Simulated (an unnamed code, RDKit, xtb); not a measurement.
# C3H10OSi2: ranking a sample of isomers, part 2 of 2

Which of a sample of isomers of C3H10OSi2 is the most stable in the gas at 298.15 K, and what are its properties? The sample is small against all isomers, and the most stable one of this formula need not be in it.

xtb, the unnamed code and PySCF; isolated molecules. Earlier steps stand in the parts before.

## (10) c080c at MP2/def2-TZVPP

input.yaml reads:

```yaml
crystal:
  periodic: [false, false, false]
  atoms:
    - {symbol: C, position_ang: [1.513729, 0.327842, 0.780180]}
    - {symbol: C, position_ang: [-0.773097, -1.096323, -0.804392]}
    - {symbol: C, position_ang: [-1.634972, 0.117015, -0.656274]}
    - {symbol: O, position_ang: [-1.990600, 0.573494, 0.407776]}
    - {symbol: Si, position_ang: [1.065153, -0.538533, -0.823737]}
    - {symbol: Si, position_ang: [-1.118375, -2.374388, 0.567475]}
    - {symbol: H, position_ang: [1.530103, -0.380273, 1.622602]}
    - {symbol: H, position_ang: [2.506480, 0.799039, 0.705384]}
    - {symbol: H, position_ang: [0.771118, 1.107930, 1.010759]}
    - {symbol: H, position_ang: [1.896878, -1.756427, -1.049505]}
    - {symbol: H, position_ang: [1.247978, 0.381479, -1.986562]}
    - {symbol: H, position_ang: [-0.935771, -1.553722, -1.796501]}
    - {symbol: H, position_ang: [-0.529095, -1.961503, 1.868713]}
    - {symbol: H, position_ang: [-2.586953, -2.564872, 0.721991]}
    - {symbol: H, position_ang: [-0.492414, -3.664546, 0.154878]}
    - {symbol: H, position_ang: [-1.924894, 0.624118, -1.614250]}
basis:
  gaussian:
    orbitals: def2-TZVPP
correlation:
  method: mp2
  frozen_orbitals: {O: 1, Si: 5, H: 0, C: 1}
```

Launch:

```sh
$ dft run input.yaml --threads 2 --pin off --max-ram 5220MiB --events-out events.jsonl --progress --plain --runs-dir runs
```

Log:

```text
Warning: RAYON_NUM_THREADS=2 ignored (pool sized by the plan → 2); use --threads N
Functional definition: HF
  name "HF"
  exchange = exact_x
  correlation = 0
2013 factors; integrals over basis functions are off by at most 1.2e-3 eV
mean field evaluation 1: about -21008.4503 eV, gradient 4.5e1 eV
mean field evaluation 2: about -21008.7734 eV, gradient 4.5e1 eV
mean field evaluation 4: about -21014.0387 eV, gradient 6.3e0 eV
mean field evaluation 8: about -21014.1819 eV, gradient 5.2e-1 eV
mean field evaluation 16: about -21014.1842 eV, gradient 4.8e-6 eV
mean field -21014.18423034 eV, -772.2570265393 hartree, gradient 4.8e-6 eV, S^2 0.000000; 0 other end points of the search recorded, 0 dependent functions left out
14 core orbitals not correlated: weight in the atoms' cores, before any rotation towards them, 1.000 or more for the frozen orbitals, at most 0.000 for the correlated occupied ones
reference -21014.18423034 eV, -772.2570265393 hartree; 18, 18 occupied and 316, 316 virtual orbitals, 2013 factors
second order -27.03667919 eV of doubles, -0.00000000 eV of singles
Total energy: -21041.22090953 eV, -773.2506061736 hartree
```

Wall time 10 s (2 threads of Intel Xeon 6975P-C (Granite Rapids), shared host); peak memory 1.2 GiB.

## (11) c756c at CCSD(T)/def2-SVP

input.yaml reads:

```yaml
crystal:
  periodic: [false, false, false]
  atoms:
    - {symbol: C, position_ang: [-0.944738, -1.934494, -0.411559]}
    - {symbol: C, position_ang: [-0.246430, -1.312607, 0.757367]}
    - {symbol: C, position_ang: [1.289281, 0.480030, -1.229443]}
    - {symbol: O, position_ang: [-1.481996, -1.308782, -1.296491]}
    - {symbol: Si, position_ang: [1.484840, -0.676530, 0.238118]}
    - {symbol: Si, position_ang: [0.308614, 2.065371, -0.921781]}
    - {symbol: H, position_ang: [-0.904409, -3.055779, -0.453850]}
    - {symbol: H, position_ang: [-0.137634, -2.022826, 1.591698]}
    - {symbol: H, position_ang: [-0.808037, -0.425536, 1.092328]}
    - {symbol: H, position_ang: [2.085010, 0.014945, 1.416153]}
    - {symbol: H, position_ang: [2.342902, -1.847526, -0.112378]}
    - {symbol: H, position_ang: [0.776718, -0.083436, -2.027614]}
    - {symbol: H, position_ang: [2.287376, 0.755149, -1.612209]}
    - {symbol: H, position_ang: [1.112192, 2.995456, -0.072673]}
    - {symbol: H, position_ang: [-0.970358, 1.783435, -0.211070]}
    - {symbol: H, position_ang: [-0.000495, 2.746414, -2.212359]}
basis:
  gaussian:
    orbitals: def2-SVP
total_charge: 0
correlation:
  method: ccsd_t
  frozen_orbitals: {O: 1, Si: 5, H: 0, C: 1}
```

Launch:

```sh
$ dft run input.yaml --threads 2 --pin off --max-ram 5220MiB --events-out events.jsonl --progress --plain --runs-dir runs
```

Log, shortened:

```text
Warning: RAYON_NUM_THREADS=2 ignored (pool sized by the plan → 2); use --threads N
[... 2 set-up lines as earlier in the session ...]
[...]
1416 factors; integrals over basis functions are off by at most 1.3e-3 eV
[...]
mean field -21002.55103463 eV, -771.8295144823 hartree, gradient 2.5e-6 eV, S^2 0.000000; 0 other end points of the search recorded, 0 dependent functions left out
14 core orbitals not correlated: weight in the atoms' cores, before any rotation towards them, 1.000 or more for the frozen orbitals, at most 0.000 for the correlated occupied ones
reference -21002.55103463 eV, -771.8295144823 hartree; 18, 18 occupied and 110, 110 virtual orbitals, 1416 factors
second order -21.75155806 eV of doubles, -0.00000000 eV of singles
cycle   1  -22.91511618 eV  change    -1.2e0 eV  update   1.2e-1
[...]
cycle   9  -23.78366597 eV  change   -3.5e-5 eV  update   3.8e-5
perturbative correction -0.74425374 eV, -0.0273508204 hartree
Total energy: -21027.07895434 eV, -772.7308989061 hartree
```

Wall time 12 s (2 threads of Intel Xeon 6975P-C (Granite Rapids), shared host); peak memory 1.1 GiB.

## (12) The ranking

Energies in kcal/mol from c080c; G adds the thermal terms to the CCSD(T)/def2-SVP + MP2/def2-TZVPP - MP2/def2-SVP energy. The columns left of the relaxed level are at the tight-binding geometries.

| label | SMILES | spin | GFN2-xTB | HF/STO-3G | r2SCAN-D4/def2-SVP | B3LYP-D3(BJ)/def2-SVP | HF/def2-SVP | MP2/def2-SVP | CCSD(T)/def2-SVP + MP2/def2-TZVPP - MP2/def2-SVP | G | share at equilibrium | T1 |
| --- | --- | --- | --- | --- | --- | --- | --- | --- | --- | --- | --- | --- |
| c080c | C[SiH2][C@@H]([SiH3])C=O | singlet | 0.0 | 0.0 | 0.0 | 0.0 | 0.0 | 0.0 | 0.0 | 0.0 | 87.8 % | 0.013 |
| c756c | O=CC[SiH2]C[SiH3] | singlet | 2.1 | -0.8 | 1.1 | 1.0 | 0.3 | 1.6 | 0.8 | 1.2 | 11.8 % | 0.013 |
| c881c | C[Si@@H](C=O)C[SiH3] | singlet | 19.4 | -7.3 | 5.6 | 5.0 | 5.0 | 6.6 | 3.4 | 3.5 | 0.2 % | 0.013 |
| c423d | C[Si@@H]([SiH3])CC=O | singlet | 7.8 | 0.6 | 2.6 | 1.0 | 2.4 | 3.4 | 2.6 | 4.2 | 0.1 % | 0.014 |
| c851a | C[Si](C)([SiH3])C=O | singlet | 24.8 | -11.8 | 5.1 | 4.8 | 7.2 | 8.2 | 4.6 | 4.6 | < 0.1 % | 0.013 |

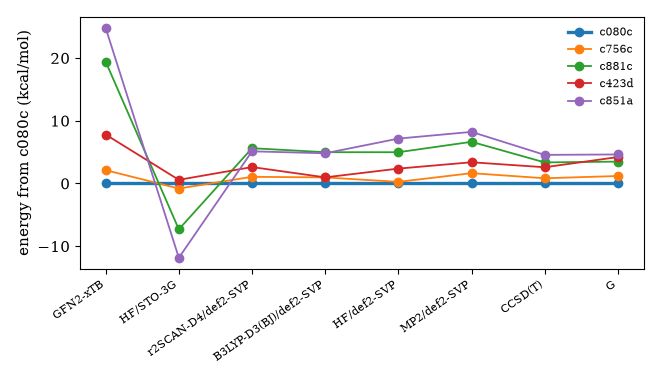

The finalists at each level, measured from c080c.

Lowest found: c080c, `C[SiH2][C@@H]([SiH3])C=O`, a singlet. Bond lengths: C2–C3 1.496 Å, C3–O4 1.211 Å, C1–Si5 1.877 Å, C2–Si5 1.921 Å, C2–Si6 1.906 Å, C1–H7 1.101 Å, C1–H8 1.101 Å, C1–H9 1.101 Å, Si5–H10 1.492 Å, Si5–H11 1.494 Å, C2–H12 1.105 Å, Si6–H13 1.487 Å, Si6–H14 1.489 Å, Si6–H15 1.492 Å, C3–H16 1.122 Å. Some angles: C2–C3–O4 124.2°, C3–C2–Si5 108.5°, C3–C2–Si6 111.6°, Si5–C2–Si6 112.0°, C1–Si5–C2 110.7°, C2–C3–H16 115.5°, O4–C3–H16 120.3°, C3–C2–H12 109.9°, Si5–C2–H12 104.6°, Si6–C2–H12 110.0°.

```xyz
16

C     1.5137    0.3278    0.7802
C    -0.7731   -1.0963   -0.8044
C    -1.6350    0.1170   -0.6563
O    -1.9906    0.5735    0.4078
Si    1.0652   -0.5385   -0.8237
Si   -1.1184   -2.3744    0.5675
H     1.5301   -0.3803    1.6226
H     2.5065    0.7990    0.7054
H     0.7711    1.1079    1.0108
H     1.8969   -1.7564   -1.0495
H     1.2480    0.3815   -1.9866
H    -0.9358   -1.5537   -1.7965
H    -0.5291   -1.9615    1.8687
H    -2.5870   -2.5649    0.7220
H    -0.4924   -3.6645    0.1549
H    -1.9249    0.6241   -1.6142
```

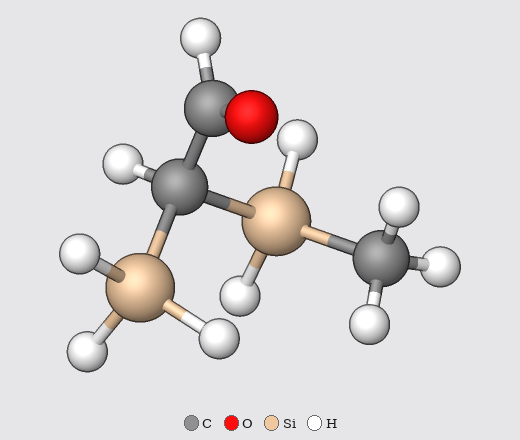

The lowest structure found, seen from a chosen angle (carbon grey, oxygen red, silicon light orange, hydrogen white).

## (13) What came out

What follows sums up all 2 parts.

```
                                 quantity                                                                     value
                   lowest structure found                                         C[SiH2][C@@H]([SiH3])C=O, singlet
                            next finalist                      O=CC[SiH2]C[SiH3], singlet, 1.2 kcal/mol higher in G
share at equilibrium, among the finalists                                                                    87.8 %
                                   funnel  17 starts, 16 minima at GFN2-xTB, 11 screening runs, 5 relaxed, 5 ranked
```

What this shows: `C[SiH2][C@@H]([SiH3])C=O` comes out lowest. Its margin of 1.2 kcal/mol is inside the likely error of CCSD(T)/def2-SVP + MP2/def2-TZVPP - MP2/def2-SVP with harmonic terms (about 1.5 kcal/mol), so the order of the first two is not settled. GFN2-xTB, r2SCAN-D4/def2-SVP, B3LYP-D3(BJ)/def2-SVP, HF/def2-SVP and MP2/def2-SVP already put its bonding pattern lowest among the structures in one piece; HF/STO-3G favours the singlet C[Si](C)([SiH3])C=O. 7 minima inside the window were never screened. The search is not exhaustive (a finite list of starts, one conformer a finalist), so a lower isomer can't be ruled out. Only 5 drawn patterns were tried, so whole families of isomers are missing, and the result ranks this sample alone.
